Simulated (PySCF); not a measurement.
NMR shielding calculation, with input and output: C7H12

- system: C7H12, SMILES C[C@@H]1C[C@@H]2C[C@@H]2C1
- method: GIAO PBE/pcSseg-1 NMR shielding, non-relativistic, IEF-PCM acetone (PySCF 2.14.0)

The geometry comes from this level: GFN1-xTB. Figures and captions count atoms from 1; the log counts them from 0 in places.

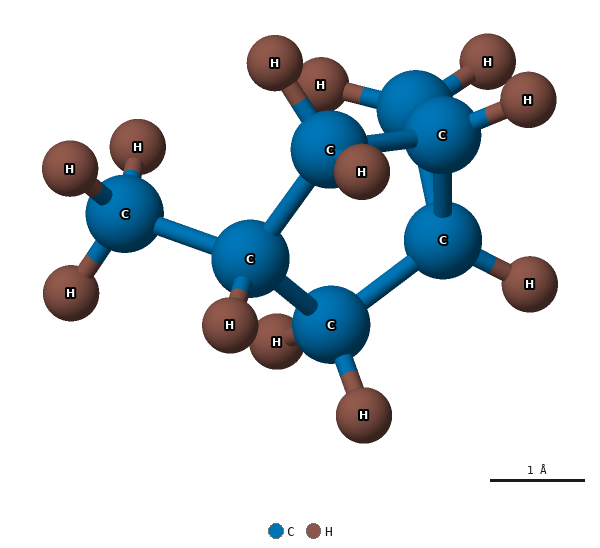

Fig. 1: The input geometry (ball-and-stick view, seen at a tilt).

### The input
```
{"job": {"xc": "PBE", "basis": "pcSseg-1", "solvent": "acetone", "grid": 1, "scf": {"level_shift": 0.2}, "kind": "nmr", "pop": false}, "charge": 0, "multiplicity": 1}
C      1.883244    -0.300428     0.719730
C      1.004188     0.134465    -0.455201
C      0.116296     1.352927    -0.101494
C     -1.317946     0.856138    -0.083762
C     -1.638615    -0.260533     0.864485
C     -1.353710    -0.555447    -0.578012
C      0.056576    -0.996499    -0.925288
H      1.280397    -0.589098     1.580925
H      2.501137    -1.151617     0.430323
H      2.541764     0.516590     1.017830
H      1.673012     0.407329    -1.281666
H      0.405356     1.785445     0.860896
H      0.222057     2.132444    -0.861754
H     -2.098098     1.564138    -0.342365
H     -0.908012    -0.540954     1.613419
H     -2.665668    -0.351883     1.199376
H     -2.161073    -0.911565    -1.208956
H      0.310796    -1.947726    -0.448493
H      0.138495    -1.134476    -2.007455
```

The first line tells a small driver script what to run in PySCF; the rest is the geometry in Å.

Command:
```bash
OMP_NUM_THREADS=1 python <driver script> task.json out
```

### What the program printed
```
final grid: 65928 points
cycle   1  E = -273.4861041945  dE =  5.657e-01  |g| = 3.584e-01  |ddm| = 3.782e+00
cycle   2  E = -273.4977368235  dE = -1.163e-02  |g| = 3.354e-01  |ddm| = 5.974e-01
cycle   3  E = -273.5240579415  dE = -2.632e-02  |g| = 6.552e-02  |ddm| = 2.073e-01
cycle   4  E = -273.5252535846  dE = -1.196e-03  |g| = 1.424e-02  |ddm| = 5.340e-02
cycle   5  E = -273.5253074351  dE = -5.385e-05  |g| = 3.766e-03  |ddm| = 2.171e-02
cycle   6  E = -273.5253106985  dE = -3.263e-06  |g| = 1.173e-03  |ddm| = 5.250e-03
cycle   7  E = -273.5253110136  dE = -3.151e-07  |g| = 2.809e-04  |ddm| = 1.342e-03
cycle   8  E = -273.5253110323  dE = -1.864e-08  |g| = 9.504e-05  |ddm| = 3.660e-04
cycle   9  E = -273.5253110345  dE = -2.224e-09  |g| = 1.389e-05  |ddm| = 9.780e-05
cycle  10  E = -273.5253110345  dE = -5.627e-11  |g| = 3.221e-06  |ddm| = 2.970e-05
level shift removed, Fock matrix diagonalised once more
converged SCF energy = -273.5253110345

GIAO shielding tensors (ppm)
atom      isotropic    diamagn.    paramagn.     s11        s22        s33       span
  0 C      152.799     246.638     -93.838    134.032    146.913    177.452     43.421
  1 C      143.020     246.222    -103.202    107.865    160.076    161.118     53.254
  2 C      139.999     245.450    -105.451    110.839    146.919    162.240     51.401
  3 C      156.459     251.355     -94.895    109.471    152.074    207.832     98.361
  4 C      166.567     252.718     -86.151    146.374    154.805    198.520     52.147
  5 C      156.442     251.342     -94.901    109.520    152.013    207.792     98.272
  6 C      140.005     245.437    -105.432    110.831    146.926    162.258     51.427
  7 H       30.847      30.415       0.432     26.176     31.336     35.029      8.853
  8 H       30.507      29.038       1.469     26.043     27.843     37.635     11.592
  9 H       30.507      29.036       1.471     26.042     27.846     37.634     11.591
 10 H       29.040      31.301      -2.262     25.825     26.174     35.119      9.294
 11 H       30.108      30.547      -0.439     26.058     28.710     35.555      9.498
 12 H       29.062      30.386      -1.325     24.147     27.427     35.612     11.465
 13 H       30.107      31.462      -1.355     23.294     26.745     40.281     16.987
 14 H       31.567      31.627      -0.060     24.695     32.074     37.933     13.238
 15 H       30.905      30.095       0.810     24.942     26.480     41.292     16.350
 16 H       30.108      31.459      -1.351     23.295     26.748     40.282     16.986
 17 H       30.106      30.545      -0.439     26.055     28.709     35.554      9.499
 18 H       29.062      30.385      -1.323     24.147     27.427     35.611     11.464
```

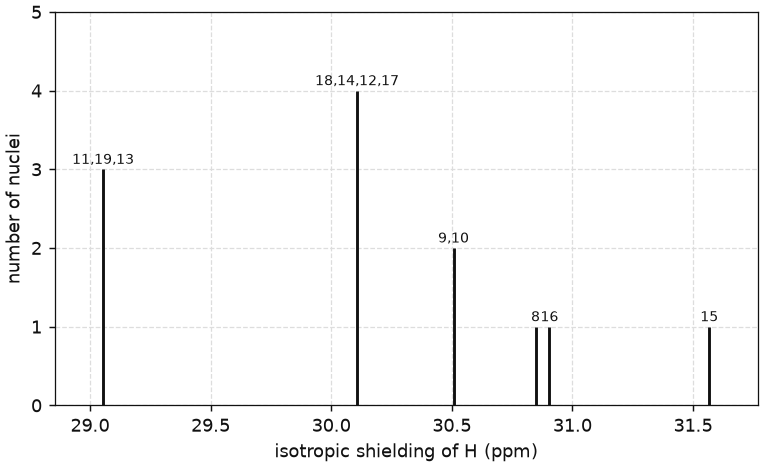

Fig. 2: Isotropic shieldings of the hydrogen nuclei in this fixed geometry, labelled by atom number; shielding grows to the right, so chemical shift grows to the left. The least shielded is H11 (29.0 ppm), the most shielded H15 (31.6 ppm).

### Results in brief

- outcome: converged
- total energy: −273.525311 hartree
- HOMO: −6.30 eV
- LUMO: 0.65 eV
- dipole moment: 0.38 D
- isotropic shielding, C: 140.0 to 166.6 ppm
- isotropic shielding, H: 29.0 to 31.6 ppm
- hardware: 1 CPU thread, shared host
- wall time: 12 s
- peak memory: 1 GiB

Hardware: one thread of Arm Neoverse V2. The machine was shared with other jobs.
